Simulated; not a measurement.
# Calculations on SiH₅OCl

### Relaxation

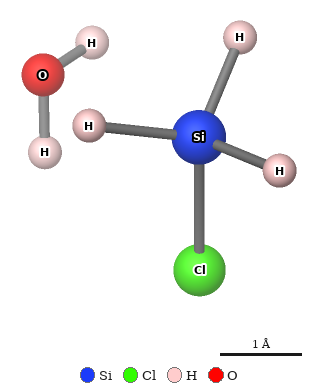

This is the input geometry for a relaxation of SiH5OCl. A ball-and-stick model, seen from a free direction.

The run was meant to prepare an end point of a later path (reaction) calculation, from a guessed geometry; whether the relaxed structure still is that end point isn't judged here.

These are results of an electronic-structure code, RKS PBE-D4/cc-pVDZ, not measurements.

The input:
```yaml
crystal:
  periodic: [false, false, false]
  atoms:
    - { symbol: Si, position_ang: [0.287703, 0.032439, -0.05001] }
    - { symbol: Cl, position_ang: [0.328648, -0.173685, 2.068066] }
    - { symbol: H, position_ang: [1.74846, 0.046193, -0.429583] }
    - { symbol: H, position_ang: [-0.338437, 1.339321, -0.427436] }
    - { symbol: H, position_ang: [-0.355613, -1.172938, -0.671101] }
    - { symbol: O, position_ang: [-2.500774, 0.032538, 0.678044] }
    - { symbol: H, position_ang: [-2.657634, -0.933959, 0.700857] }
    - { symbol: H, position_ang: [-2.169353, 0.200392, 1.598863] }
basis:
  gaussian: { orbitals: cc-pVDZ }
hamiltonian:
  xc: pbe
  dispersion: d4
relax:
  f_tol: 0.03
  max_steps: 50
```

Launched with:
```bash
dft run input.yaml --threads 1 --pin off --max-ram 2048MiB --backend cpu --events-out ev --progress --plain --runs-dir out
```

**What does the optimiser find from here?**

H7 moves most after the best rigid fit: 0.088 Å. Largest moves by element: H 0.088 Å, O 0.075 Å, Cl 0.047 Å, Si 0.032 Å. Among the contacts that change: O6–H8 0.993 → 0.980 Å, Si1–Cl2 2.128 → 2.123 Å. The energy falls by 0.72 kJ/mol in 5 accepted moves (6 points after the start). The largest force component goes from 0.53 to 0.019 eV/Å. The line search rejected the trial step at point 2 of the run, counted from 0.

Step by step:

```
step  E − E(0), kJ/mol  largest force component, eV/Å      note
   0              0.00                         0.5289          
   1             -0.06                         0.4844          
   2              3.25                         1.4437  rejected
   3             -0.34                         0.3683          
   4             -0.57                         0.0360          
   5             -0.69                         0.0311          
   6             -0.72                         0.0185
```

Final geometry:

```xyz
8

Si    0.3176    0.0334   -0.0625
Cl    0.3080   -0.2104    2.0467
H     1.7809    0.0520   -0.4250
H    -0.3155    1.3426   -0.4223
H    -0.3339   -1.1552   -0.7068
O    -2.5712    0.0101    0.6913
H    -2.6458   -0.9613    0.7840
H    -2.1972    0.2591    1.5624
```

The end point in the same view:

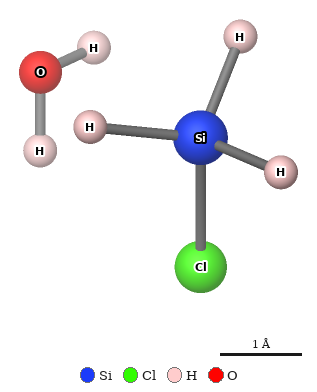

Limits of the set-up: the start holds two separate molecules, 2.6 Å apart at their closest, whose relative position is a soft coordinate.

### Relaxation

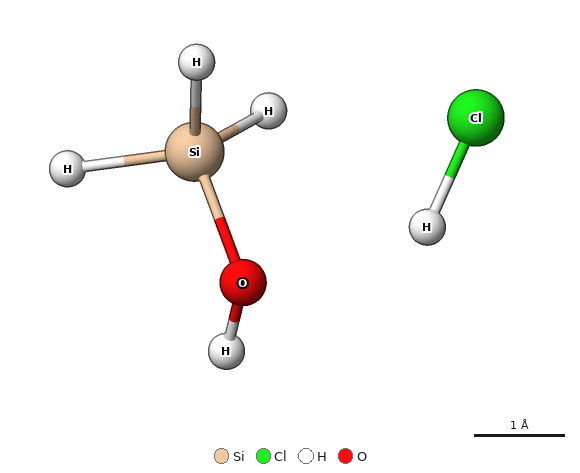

This is the input geometry for a relaxation of SiH$_{5}$OCl. Style: ball-and-stick. Shown at a tilt.

The run was meant to prepare an end point of a later path (reaction) calculation, from a guessed geometry; whether the relaxed structure still is that end point isn't judged here.

Computed with an electronic-structure code, RKS PBE-D4/cc-pVDZ.

Input file:
```yaml
crystal:
  periodic: [false, false, false]
  atoms:
    - { symbol: Si, position_ang: [-0.424771, -0.102404, -0.413837] }
    - { symbol: Cl, position_ang: [0.065972, 0.832888, 2.753009] }
    - { symbol: H, position_ang: [0.737772, -0.889078, 0.141324] }
    - { symbol: H, position_ang: [-0.153742, 1.372769, -0.387771] }
    - { symbol: H, position_ang: [-0.652284, -0.553975, -1.843635] }
    - { symbol: O, position_ang: [-1.862092, -0.340852, 0.460914] }
    - { symbol: H, position_ang: [-2.255321, -1.222385, 0.32052] }
    - { symbol: H, position_ang: [-1.112534, 0.273338, 2.437176] }
basis:
  gaussian: { orbitals: cc-pVDZ }
hamiltonian:
  xc: pbe
  dispersion: d4
relax:
  f_tol: 0.03
  max_steps: 50
```

Command:
```bash
dft run input.yaml --threads 1 --pin off --max-ram 2048MiB --backend cpu --events-out ev --progress --plain --runs-dir out
```

Q: What does the optimiser find from here?

A: The largest move after the best rigid fit is that of Cl2, 0.92 Å. Largest moves by element: Cl 0.92 Å, H 0.54 Å, O 0.37 Å, Si 0.21 Å. Near-neighbour distances that change, for instance: Si1–O6 1.699 → 1.731 Å, Si1–H5 1.517 → 1.510 Å, Cl2–H8 1.342 → 1.338 Å. Among the angles between lasting bonds that change: H4–Si1–O6 106.4° → 104.0°. The energy falls by 19.7 kJ/mol in 9 geometry steps. Largest force component: 0.71 eV/Å at the start, 0.023 eV/Å at the end.

The structure at the end:

```xyz
8

Si   -0.3548   -0.1346   -0.6095
Cl   -0.6097    0.7463    3.3681
H     0.8136   -1.0381   -0.3023
H     0.0571    1.3070   -0.6102
H    -0.9684   -0.5265   -1.9319
O    -1.5598   -0.2255    0.6303
H    -1.9409   -1.1190    0.7415
H    -1.0941    0.3608    2.1817
```

After the run, drawn alike:

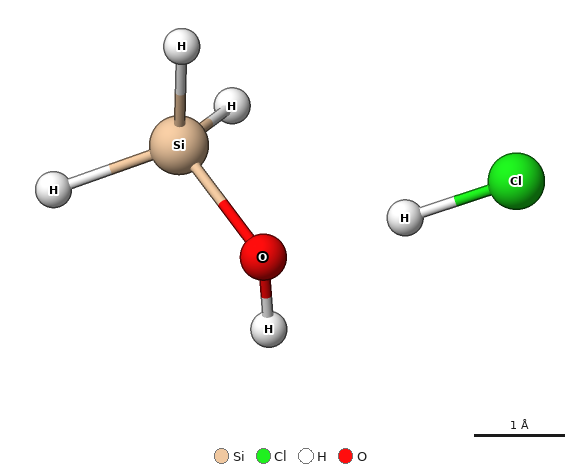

Limits of the set-up: the start holds two separate molecules, 2.2 Å apart at their closest, whose relative position is a soft coordinate.

### Path

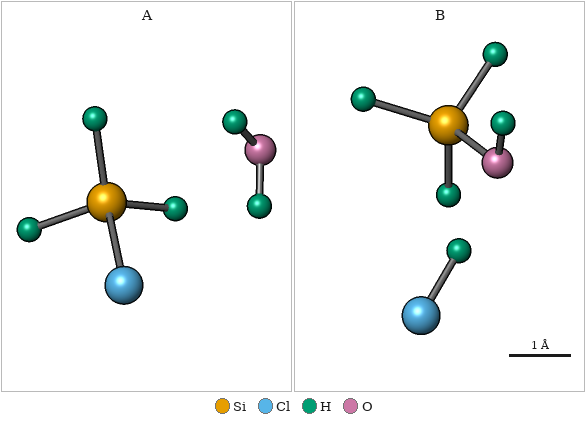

The two relaxed end points of a path for SiH5OCl, made up at the start of SiH3Cl and H$_{2}$O. The picture is a ball-and-stick view, seen from a free direction.

The calculation used an electronic-structure code, RKS PBE-D4/cc-pVDZ.

Settings: 5 movable images; climbing image; force threshold 0.03 eV/Å; iteration limit 60.

Start:
```xyz
8

Si    0.3178    0.0332   -0.0622
Cl    0.3074   -0.2099    2.0471
H     1.7812    0.0517   -0.4242
H    -0.3152    1.3424   -0.4226
H    -0.3335   -1.1556   -0.7064
O    -2.5713    0.0103    0.6906
H    -2.6459   -0.9612    0.7836
H    -2.1975    0.2594    1.5618
```

End:
```xyz
8

Si   -0.2612   -0.0667   -0.5746
Cl   -0.9946    0.7162    3.3639
H     1.0027   -0.7812   -0.1646
H    -0.0806    1.4214   -0.5416
H    -0.6890   -0.5333   -1.9449
O    -1.5403   -0.3586    0.5551
H    -1.7857   -1.3018    0.6340
H    -1.3081    0.2743    2.1403
```

**Predict the minimum-energy path and its barrier.**

Forward barrier 67.8 kJ/mol, backward barrier 65.1 kJ/mol, with image 3 at the top; the reaction energy is +2.7 kJ/mol. Breaking: O6–H8 (0.98 → 1.04 at the top → 1.72 Å), Si1–Cl2 (2.12 → 2.47 at the top → 4.08 Å). Forming: Cl2–H8 (2.59 → 1.87 at the top → 1.34 Å), Si1–O6 (2.99 → 1.98 at the top → 1.73 Å). The band converged in 20 iterations. The largest component of the band force went from 5.9 to 0.024 eV/Å. The climbing image converged on the top of the path. Its vibrational analysis gives one imaginary mode (191i cm⁻¹), as a transition state must have.

Energies of the converged images:

```json
{"image": "0", "path (Å)": "0.00", "E (kJ/mol)": "0.0"}
{"image": "1", "path (Å)": "0.76", "E (kJ/mol)": "10.8"}
{"image": "2", "path (Å)": "1.53", "E (kJ/mol)": "49.6"}
{"image": "3", "path (Å)": "2.29", "E (kJ/mol)": "67.8"}
{"image": "4", "path (Å)": "3.01", "E (kJ/mol)": "31.6"}
{"image": "5", "path (Å)": "3.73", "E (kJ/mol)": "4.5"}
{"image": "6", "path (Å)": "4.46", "E (kJ/mol)": "2.7"}
```

The geometry at the top of the path:

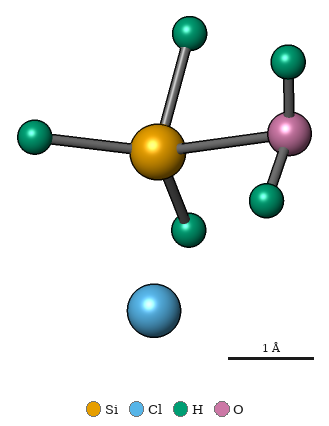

Limits of the set-up: the start holds two separate molecules, 2.6 Å apart at their closest, whose relative position is a soft coordinate.

Cost: 3.4 min on 1 thread of Arm Neoverse V1 (shared host), peak memory 0.12 GiB.
